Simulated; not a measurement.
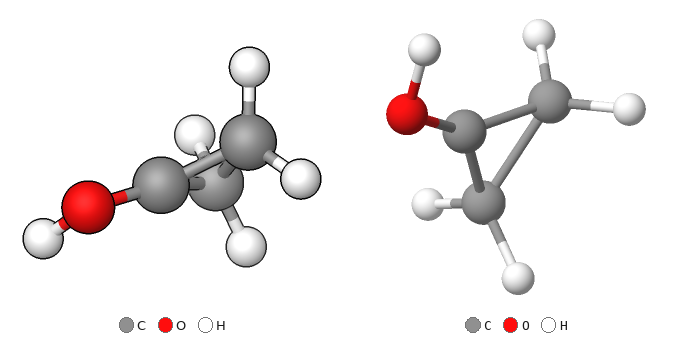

The picture comes from a calculation with the program.

Both panels show the same species.

The species has charge +1 and is a spin singlet.

Description:

It has 9 atoms: 3 carbon, 5 hydrogen and 1 oxygen (C3H5O(+)). The point group is Cs. Coordination, clear cases only: 1 O bent.

Time and hardware: the PBE0-D4/def2-TZVP run behind this (9 atoms in its input) needed 37 s on 2 threads of Arm Neoverse V1. The host was shared, so the time is rough. The program was a development build.
